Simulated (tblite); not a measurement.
# Si4H9ClO3: geometry relaxation

- system: Si4H9ClO3, SMILES [SiH3]O[Si](Cl)(O[SiH3])O[SiH3]
- method: GFN2-xTB geometry optimisation, gas phase (tblite 0.8.0)

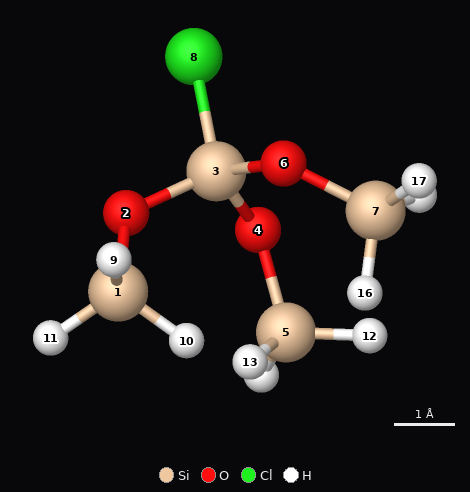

Fig. 1: The starting structure (ball-and-stick view, seen at a tilt; atoms are numbered from 1 in the order of the input).

### Input file
```
{"job": {"kind": "relax", "xc": "GFN2-xTB", "basis": "xTB"}, "charge": 0, "multiplicity": 1}
Si     0.104349    -1.454992    -2.713362
O      0.696645    -2.166080    -1.184278
Si     0.590184    -1.379552     0.394927
O     -1.003876    -1.623265     1.080494
Si    -2.547547    -1.073266     0.314684
O      0.919346     0.375965     0.223637
Si    -0.225451     1.632686     0.645359
Cl     2.041339    -2.236926     1.687148
H      1.135029    -0.675324    -3.314984
H     -1.014444    -0.617719    -2.422023
H     -0.329842    -2.494213    -3.576143
H     -2.982461     0.096453     0.996178
H     -2.292328    -0.761581    -1.038398
H     -3.508638    -2.110649     0.435926
H     -0.724734     1.427669     1.950462
H     -1.292927     1.635384    -0.277881
H      0.450386     2.916759     0.593290
```

The first line tells a small driver script what to run in tblite; the rest is the geometry in Å.

Hardware: 1 CPU thread, shared host.

Command:
```bash
OMP_NUM_THREADS=1 python <driver script> task.json out
```

### Output
```
step      E/eV     max force
  0    -776.93931    3.016
  1    -777.69749    2.459
  2    -778.50921    1.539
  3    -778.64231    1.059
  4    -778.81417    1.156
  5    -778.89094    0.984
  6    -779.03718    0.815
  7    -779.12227    0.671
  8    -779.20563    0.577
  9    -779.25528    0.631
 10    -779.27894    0.463
 11    -779.29907    0.388
 12    -779.32048    0.387
 13    -779.35465    0.552
 14    -779.39232    0.581
 15    -779.41992    0.347
 16    -779.43210    0.219
 17    -779.43872    0.230
 18    -779.44674    0.244
 19    -779.45688    0.318
 20    -779.46721    0.267
 21    -779.47540    0.232
 22    -779.48261    0.234
 23    -779.49095    0.261
 24    -779.50302    0.337
 25    -779.51666    0.297
 26    -779.52659    0.194
 27    -779.53150    0.115
 28    -779.53393    0.120
 29    -779.53628    0.123
 30    -779.53897    0.106
 31    -779.54094    0.081
 32    -779.54200    0.047
 33    -779.54275    0.060
 34    -779.54324    0.063
 35    -779.54350    0.036
 36    -779.54368    0.027
 37    -779.54384    0.030
 38    -779.54408    0.036
 39    -779.54434    0.037
 40    -779.54448    0.020
 41    -779.54453    0.013
 42    -779.54455    0.015
 43    -779.54459    0.020
 44    -779.54464    0.020
 45    -779.54468    0.014
 46    -779.54471    0.015
 47    -779.54473    0.014
 48    -779.54476    0.011
 49    -779.54479    0.013
 50    -779.54482    0.016
 51    -779.54485    0.017
 52    -779.54489    0.015
 53    -779.54493    0.016
 54    -779.54496    0.016
 55    -779.54500    0.015
 56    -779.54505    0.018
 57    -779.54515    0.026
 58    -779.54529    0.030
 59    -779.54542    0.022
 60    -779.54549    0.017
 61    -779.54553    0.017
 62    -779.54560    0.023
 63    -779.54572    0.029
 64    -779.54590    0.030
 65    -779.54607    0.028
 66    -779.54616    0.020
 67    -779.54621    0.018
 68    -779.54626    0.016
 69    -779.54632    0.014
 70    -779.54639    0.017
 71    -779.54644    0.017
 72    -779.54648    0.016
 73    -779.54652    0.016
 74    -779.54657    0.017
 75    -779.54663    0.023
 76    -779.54672    0.027
 77    -779.54686    0.033
 78    -779.54706    0.037
 79    -779.54727    0.028
 80    -779.54743    0.025
 81    -779.54754    0.025
 82    -779.54766    0.024
 83    -779.54779    0.026
 84    -779.54791    0.020
 85    -779.54801    0.025
 86    -779.54808    0.021
 87    -779.54815    0.019
 88    -779.54824    0.019
 89    -779.54834    0.020
 90    -779.54848    0.021
 91    -779.54859    0.023
 92    -779.54867    0.018
 93    -779.54872    0.019
 94    -779.54877    0.018
 95    -779.54884    0.018
 96    -779.54895    0.028
 97    -779.54910    0.034
 98    -779.54925    0.029
 99    -779.54938    0.031
100    -779.54950    0.031
101    -779.54964    0.036
102    -779.54992    0.053
103    -779.55045    0.072
104    -779.55074    0.103
105    -779.55153    0.101
106    -779.55213    0.074
107    -779.55270    0.040
108    -779.55300    0.048
109    -779.55354    0.059
110    -779.55402    0.043
111    -779.55442    0.046
112    -779.55463    0.055
113    -779.55489    0.043
114    -779.55510    0.028
115    -779.55525    0.018
116    -779.55536    0.027
117    -779.55546    0.031
118    -779.55556    0.030
119    -779.55565    0.023
120    -779.55572    0.017
121    -779.55577    0.013
122    -779.55580    0.012
123    -779.55583    0.016
124    -779.55587    0.016
125    -779.55591    0.016
126    -779.55595    0.013
127    -779.55598    0.011
128    -779.55601    0.011
129    -779.55603    0.014
130    -779.55607    0.015
131    -779.55612    0.014
132    -779.55618    0.020
133    -779.55624    0.021
134    -779.55630    0.022
135    -779.55637    0.018
136    -779.55641    0.013
137    -779.55645    0.014
138    -779.55648    0.011
139    -779.55651    0.010
140    -779.55652    0.008
```

### Trajectory as extended XYZ (Å, eV, eV/Å), 6 of the 29 frames kept, from step=0 to step=140
```
17
Properties=species:S:1:pos:R:3:forces:R:3 step=0 energy=-776.93931
Si    0.1043   -1.4550   -2.7134    1.0900  -0.8590   2.3820
O     0.6966   -2.1661   -1.1843   -1.1330   2.6600   0.7350
Si    0.5902   -1.3796    0.3949   -0.6550   0.3610  -0.7140
O    -1.0039   -1.6233    1.0805    0.6340   1.2780  -2.5490
Si   -2.5475   -1.0733    0.3147    2.3910  -0.9910   1.5470
O     0.9193    0.3760    0.2236   -2.3190  -1.5460   0.9050
Si   -0.2255    1.6327    0.6454    2.4580  -1.1990  -0.5970
Cl    2.0413   -2.2369    1.6871   -1.4730   0.8560  -1.3020
H     1.1350   -0.6753   -3.3150    0.6720   0.3160  -0.1390
H    -1.0144   -0.6177   -2.4220   -0.3970   0.4910   0.0110
H    -0.3298   -2.4942   -3.5761   -0.1230  -0.9180  -0.2680
H    -2.9825    0.0965    0.9962   -0.1610   0.6380   0.6130
H    -2.2923   -0.7616   -1.0384    0.0080   0.1510  -0.8410
H    -3.5086   -2.1106    0.4359   -0.3380  -0.8400   0.2130
H    -0.7247    1.4277    1.9505   -0.2820  -0.2700   1.0460
H    -1.2929    1.6354   -0.2779   -0.7900  -0.0640  -0.9280
H     0.4504    2.9168    0.5933    0.4180  -0.0650  -0.1160
17
Properties=species:S:1:pos:R:3:forces:R:3 step=30 energy=-779.53897
Si    0.3026   -1.3750   -2.8441    0.0100   0.0640   0.0330
O     0.6681   -1.5422   -1.2681   -0.0030  -0.0100   0.0110
Si    0.3575   -1.2367    0.2761   -0.0370  -0.0130  -0.0130
O    -1.1485   -1.6764    0.6213   -0.0090  -0.0120   0.0070
Si   -2.7245   -1.3063    0.4957    0.0280  -0.0030  -0.0250
O     0.5743    0.3285    0.5577    0.0160  -0.0190  -0.0360
Si   -0.1067    1.7970    0.6826   -0.0780  -0.0580   0.0420
Cl    1.5718   -2.2715    1.4311    0.0460  -0.0250  -0.0180
H     1.5322   -0.8399   -3.4206    0.0140  -0.0270  -0.0320
H    -0.8091   -0.4341   -3.0121   -0.0030  -0.0190   0.0240
H    -0.0549   -2.7179   -3.2924    0.0100  -0.0020   0.0070
H    -3.0016   -0.2343    1.4532   -0.0010  -0.0010  -0.0290
H    -3.0036   -0.8887   -0.8809   -0.0140   0.0180   0.0250
H    -3.3379   -2.5820    0.8375   -0.0620  -0.0310   0.0150
H    -0.7017    1.8589    2.0175    0.0290   0.0500   0.0160
H    -1.1518    1.9581   -0.3314    0.0210  -0.0100  -0.0360
H     1.0489    2.6539    0.4721    0.0330   0.0980   0.0080
17
Properties=species:S:1:pos:R:3:forces:R:3 step=55 energy=-779.54500
Si    0.3079   -1.3661   -2.8399   -0.0010   0.0020   0.0050
O     0.6738   -1.5340   -1.2652   -0.0030   0.0120   0.0020
Si    0.3516   -1.2434    0.2790   -0.0010   0.0030   0.0050
O    -1.1527   -1.6983    0.6185    0.0010  -0.0140  -0.0040
Si   -2.7282   -1.3206    0.4934    0.0040   0.0010   0.0000
O     0.5562    0.3217    0.5767    0.0040   0.0040  -0.0040
Si   -0.1082    1.8005    0.6864   -0.0040  -0.0050   0.0000
Cl    1.5994   -2.2825    1.3963   -0.0030  -0.0060   0.0060
H     1.5416   -0.8571   -3.4326   -0.0080  -0.0040  -0.0040
H    -0.8049   -0.4259   -2.9939    0.0050   0.0040   0.0000
H    -0.0573   -2.7102   -3.2806   -0.0010   0.0030  -0.0040
H    -2.9934   -0.2376    1.4403   -0.0030   0.0100   0.0040
H    -3.0183   -0.8963   -0.8777    0.0070   0.0020  -0.0100
H    -3.3691   -2.5828    0.8426    0.0000  -0.0100   0.0060
H    -0.6922    1.9014    2.0240    0.0030   0.0060  -0.0120
H    -1.1330    1.9485   -0.3504    0.0030  -0.0030   0.0050
H     1.0419    2.6742    0.4781   -0.0040  -0.0020   0.0030
17
Properties=species:S:1:pos:R:3:forces:R:3 step=85 energy=-779.54801
Si    0.2725   -1.3045   -2.7969    0.0060  -0.0130  -0.0100
O     0.7285   -1.4262   -1.2418   -0.0070  -0.0050   0.0040
Si    0.3746   -1.2528    0.3142    0.0050   0.0050  -0.0050
O    -1.1283   -1.7497    0.6003    0.0070  -0.0010   0.0060
Si   -2.6946   -1.3409    0.4564   -0.0080  -0.0030   0.0040
O     0.5527    0.2926    0.7162   -0.0210   0.0030  -0.0120
Si   -0.1197    1.7727    0.6662    0.0070  -0.0060   0.0150
Cl    1.6116   -2.3498    1.3847    0.0140  -0.0010   0.0120
H     1.5084   -0.9104   -3.4667   -0.0130  -0.0050   0.0040
H    -0.7800   -0.2934   -2.9255    0.0060   0.0040   0.0010
H    -0.2137   -2.6300   -3.1773   -0.0030   0.0170   0.0010
H    -2.9425   -0.2023    1.3425   -0.0060  -0.0020  -0.0110
H    -2.9583   -0.9887   -0.9402   -0.0100   0.0070  -0.0080
H    -3.3649   -2.5673    0.8739    0.0170  -0.0010   0.0000
H    -0.7480    1.9620    1.9732    0.0000   0.0070  -0.0090
H    -1.1096    1.8355   -0.4130    0.0080   0.0000   0.0070
H     1.0264    2.6444    0.4288   -0.0010  -0.0060   0.0000
17
Properties=species:S:1:pos:R:3:forces:R:3 step=110 energy=-779.55402
Si    0.2130   -1.2313   -2.7333   -0.0180   0.0120  -0.0050
O     0.7458   -1.4296   -1.2093   -0.0140   0.0160  -0.0160
Si    0.3915   -1.2561    0.3478   -0.0180  -0.0230   0.0090
O    -1.1003   -1.7870    0.6339   -0.0280   0.0130  -0.0020
Si   -2.6705   -1.4353    0.3945   -0.0040   0.0180  -0.0020
O     0.5286    0.2913    0.7544   -0.0080  -0.0010   0.0060
Si   -0.0960    1.7875    0.6440   -0.0150   0.0270  -0.0230
Cl    1.6594   -2.3123    1.4220    0.0110  -0.0150   0.0070
H     1.4576   -1.0732   -3.4759    0.0140   0.0050  -0.0050
H    -0.6460   -0.0438   -2.8045    0.0260  -0.0340  -0.0010
H    -0.5293   -2.4423   -3.0830   -0.0080   0.0160   0.0150
H    -2.9813   -0.2321    1.1704    0.0030  -0.0120  -0.0230
H    -2.8974   -1.2091   -1.0373    0.0200  -0.0050   0.0380
H    -3.3252   -2.6380    0.8974    0.0220  -0.0010  -0.0040
H    -0.7636    2.0458    1.9192    0.0160  -0.0250   0.0020
H    -1.0561    1.8406   -0.4633    0.0250   0.0090   0.0090
H     1.0847    2.6164    0.4178   -0.0240   0.0000  -0.0050
17
Properties=species:S:1:pos:R:3:forces:R:3 step=140 energy=-779.55652
Si    0.1981   -1.2091   -2.7261   -0.0030  -0.0060   0.0040
O     0.7217   -1.4254   -1.2020   -0.0010   0.0020   0.0000
Si    0.3909   -1.2496    0.3601    0.0040   0.0000   0.0030
O    -1.0973   -1.7710    0.6766    0.0030  -0.0070  -0.0010
Si   -2.6678   -1.4690    0.3848    0.0010   0.0030  -0.0040
O     0.5363    0.2999    0.7563    0.0010   0.0030   0.0010
Si   -0.0885    1.7960    0.6420   -0.0020   0.0060  -0.0020
Cl    1.6715   -2.3112    1.4150    0.0000   0.0020  -0.0010
H     1.4483   -1.1673   -3.4761    0.0000  -0.0060  -0.0020
H    -0.5571    0.0434   -2.8126    0.0020   0.0000   0.0020
H    -0.6523   -2.3550   -3.0464    0.0020   0.0020  -0.0040
H    -3.0305   -0.2446    1.0998    0.0020   0.0050   0.0030
H    -2.8540   -1.3006   -1.0586   -0.0050   0.0000  -0.0040
H    -3.2967   -2.6725    0.9159   -0.0030  -0.0010   0.0010
H    -0.7578    2.0431    1.9176    0.0000  -0.0040   0.0060
H    -1.0397    1.8559   -0.4713    0.0050   0.0010   0.0020
H     1.0899    2.6283    0.4201   -0.0070   0.0010  -0.0010
```

### Key numbers

- outcome: converged
- total energy: −779.5565 eV
- wall time: 14 s
- peak memory: 0.18 GiB

Hardware used: one thread of Intel Xeon Platinum 8259CL. The machine was shared with other jobs.
